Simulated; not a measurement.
System: HgH4Pt.

```
Hg H Pt
1.0
    -1.96439    3.40242    0.00000
     3.92877    0.00000    0.00000
     0.00000    0.00000  -13.67726
Hg H Pt
3 12 3
Direct
  0.00000 0.00000 0.98891
  0.33333 0.66667 0.65558
  0.66667 0.33333 0.32224
  0.49417 0.50583 0.85896
  0.82750 0.17250 0.52563
  0.16083 0.83917 0.19229
  0.49417 0.98834 0.85896
  0.82750 0.65500 0.52563
  0.16083 0.32167 0.19229
  0.01166 0.50583 0.85896
  0.34500 0.17250 0.52563
  0.67833 0.83917 0.19229
  0.00000 0.00000 0.73366
  0.33333 0.66667 0.40032
  0.66667 0.33333 0.06699
  0.66667 0.33333 0.78389
  0.00000 0.00000 0.45056
  0.33333 0.66667 0.11722
```

Space group R3m; a cell that goes back to a database of computed crystals (as listed there, or changed since), not necessarily the ambient phase; started from the NdCu4Pd-160 prototype, which need not be the ambient phase.

The calculation used DFT, r2SCAN+rVV10, plane waves, PAW.

Q: What will maps of the valence pseudo-density and electron localisation function show?

A: Pt–H (1.56 Å): the density is about 2.4 e/Å³ at the midpoint; the ELF climbs to about 1 towards the hydrogen.
Hg–H (2.51 Å): ρ is about 0.29 e/Å³ halfway; the ELF climbs to about 1 towards the hydrogen.

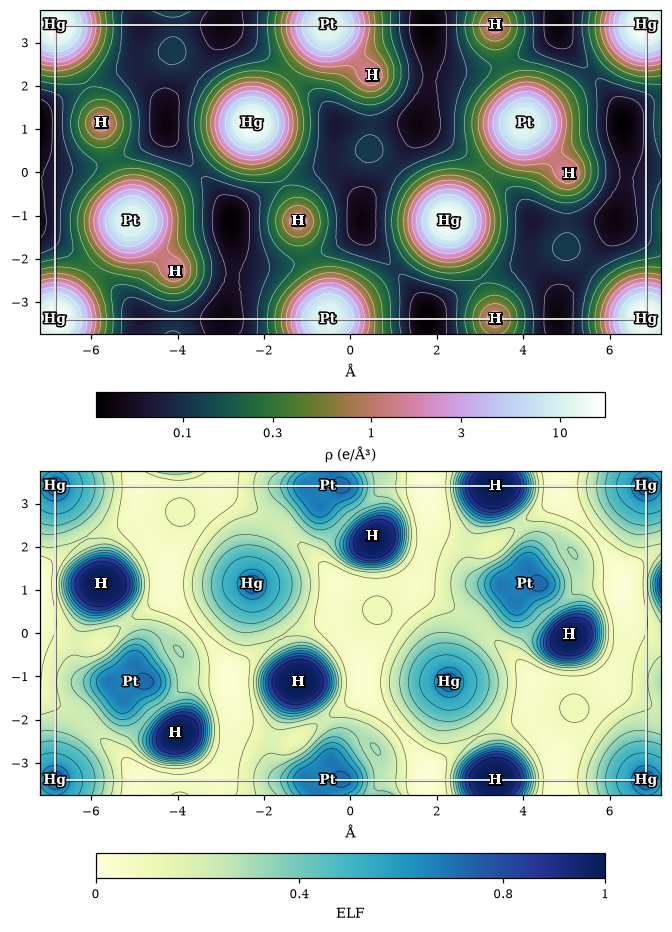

Computed valence pseudo-density and electron localisation function on the (110) plane of the conventional cell, in this order. 

In a PAW calculation such maps are meaningful between the atoms, not at the nuclei.

The r2SCAN+rVV10 relaxation behind this (6 atoms in its input) took 83 s on 2 threads of AMD EPYC 7R13 (Zen 3), with a peak memory of 1.1 GiB. Launch command: `dft run input.yaml --threads 2 --pin off --max-ram 20275MiB --backend cpu --events-out ev --progress --plain --runs-dir out`. The host was shared, so the time is rough. The program was a development build.
